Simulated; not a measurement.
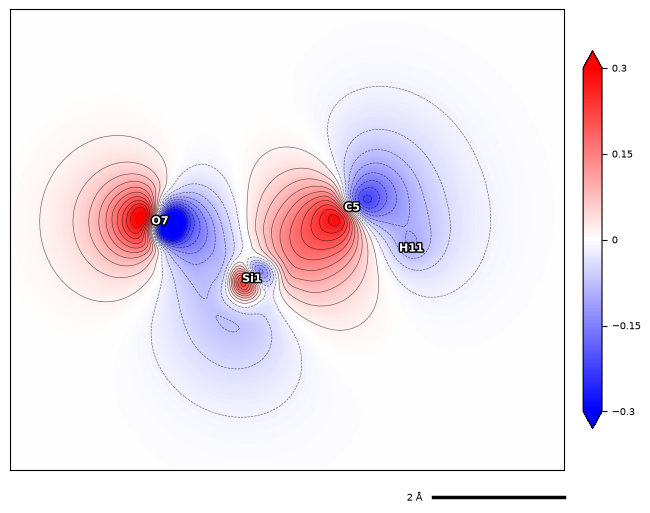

CH$_{6}$OSi···SiH$_{4}$. The HOMO−1 on the plane of atoms Si1, C5 and H11 (values in Å⁻³ᐟ²; the overall sign is arbitrary).

The product side of a reaction path; geometry: PBE0-D4/def2-TZVP; a saddle point, not a minimum.

All numbers below come from RKS PBE0-D4/def2-TZVPP.

```xyz
14

Si    0.6980   -1.3799   -0.1404
Si   -0.7345    2.0667    1.4446
H     0.1866   -0.9408    1.1823
H     0.9394   -2.8517   -0.1036
C    -0.5382   -1.0012   -1.4804
H     0.3682    1.9911    0.4541
O     2.1218   -0.5676   -0.3365
H    -0.2705    1.5521    2.7564
H    -1.8832    1.2535    0.9689
H    -1.1695    3.4795    1.5938
H    -1.4832   -1.5131   -1.2770
H    -0.1820   -1.3358   -2.4583
H    -0.7380    0.0712   -1.5369
H     2.6849   -0.8239   -1.0672
```

Describe this orbital and give its energy.

Answer. Its weight (Hirshfeld) is mainly on Si1 (about 30 %), H3 (about 25 %), H4 (about 15 %), O7 (about 15 %) and C5 (about 5 %). Its energy is −8.95 eV.

The PBE0-D4/def2-TZVPP run behind this (14 atoms in its input) took 1.6 s on 8 threads of Arm Neoverse V2. Command: `dft run in.yaml --threads 8 --pin off --events-out ev --progress --plain --max-ram 19148MiB`. The host was shared, so the time is rough. The program was a development build.
